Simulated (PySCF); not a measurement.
## Electronic structure of C5H7NOSi in real space

| atom | x (Å) | y (Å) | z (Å) |
| --- | --- | --- | --- |
| Si | -2.7981 | 0.2984 | -0.2867 |
| O | -1.4751 | -0.5552 | -0.7852 |
| C | -0.2555 | -0.3067 | -0.3245 |
| C | 0.8320 | -1.0586 | -0.7778 |
| C | 2.0810 | -0.7642 | -0.2710 |
| C | 2.2113 | 0.2580 | 0.6622 |
| C | 1.0709 | 0.9402 | 1.0425 |
| N | -0.1329 | 0.6678 | 0.5639 |
| H | -3.7870 | -0.3984 | -1.1005 |
| H | -3.0004 | 0.1232 | 1.1472 |
| H | -2.6499 | 1.7069 | -0.6357 |
| H | 0.6727 | -1.8406 | -1.5028 |
| H | 2.9469 | -1.3231 | -0.5961 |
| H | 3.1725 | 0.5145 | 1.0783 |
| H | 1.1073 | 1.7457 | 1.7642 |

Geometry: GFN2-xTB.

Theory: PBE0/def2-SVPD, SCF density, gas phase in PySCF 2.14.0.

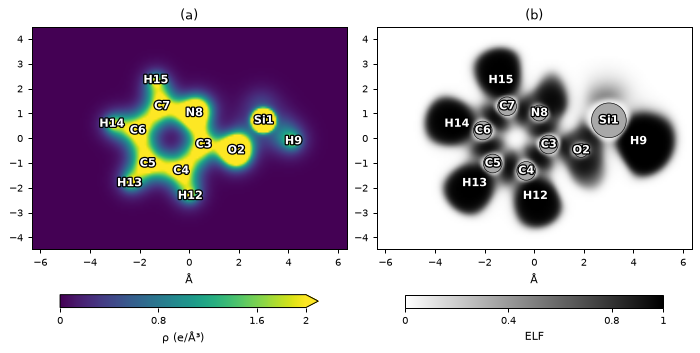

Figure 1. (a) total electron density; (b) ELF on the plane of atoms C3, C4 and C5. Grey discs cover the atomic cores in the ELF map.

**What do the fields say about this system?**

The plane passes through Si, O, C, N and H nuclei. C–N (1.32 Å): the density is about 2.5 e/Å³ at the midpoint; the ELF peaks at about 0.90 between the atoms, as expected for a covalent bond. C–O (1.33 Å): ρ at the midpoint is about 2.5 e/Å³; the ELF peaks at about 0.90 between the atoms; a polar covalent bond. C–C (1.38 Å): ρ at the midpoint is about 2.1 e/Å³; the ELF peaks at about 0.95 between the atoms: a covalent bond. Si–O (1.65 Å): the density is about 1.1 e/Å³ at the midpoint; the ELF peaks at about 0.90 between the atoms (a polar covalent bond). C–H (1.08 Å): ρ at the midpoint is about 2 e/Å³; the ELF climbs to about 1 towards the hydrogen, as it does in any bond to H: an ordinary covalent bond to hydrogen. The ELF also peaks beside O2 and N8, away from the bonds: lone-pair regions.

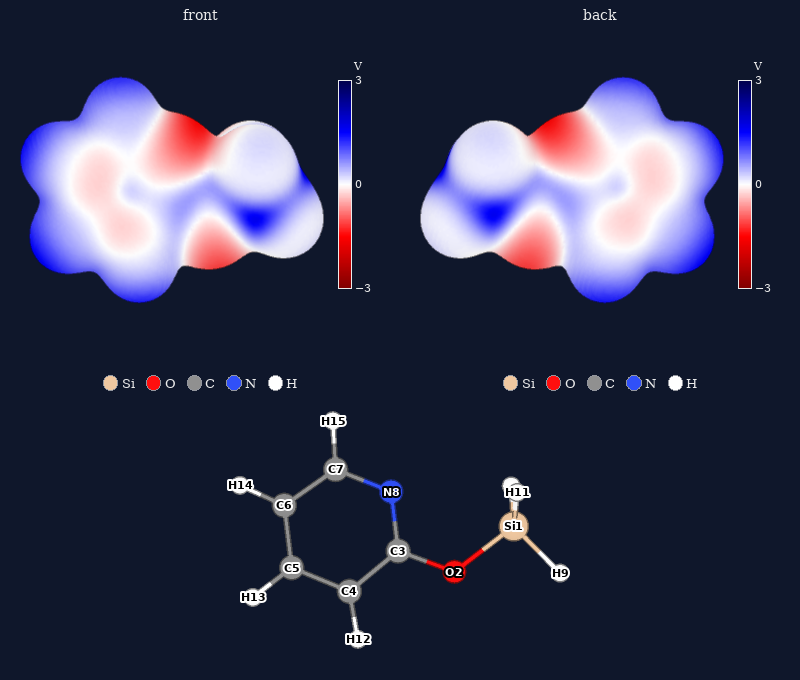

Figure 2. The molecular electrostatic potential painted on the density surface at 0.004 e/bohr³, seen from the front and from behind; the colour scale runs from red (negative) to blue (positive). The bare structure is drawn below in the same view.

**Which sites attract a positive test charge, and which a negative one?**

A positive charge is drawn to the negative regions and a negative charge to the positive ones. The most negative region (about −1.4 V) lies over N8, the most positive (about +2.3 V) over Si1. N8 is a likely acceptor of a hydrogen bond.

Cost: a run of the TDDFT PBE0/def2-SVPD calculation behind this (15 atoms in its input) needed 73 s on one thread of Arm Neoverse N1, with a peak memory of 0.86 GiB. The host was shared with other jobs, which can slow a run.
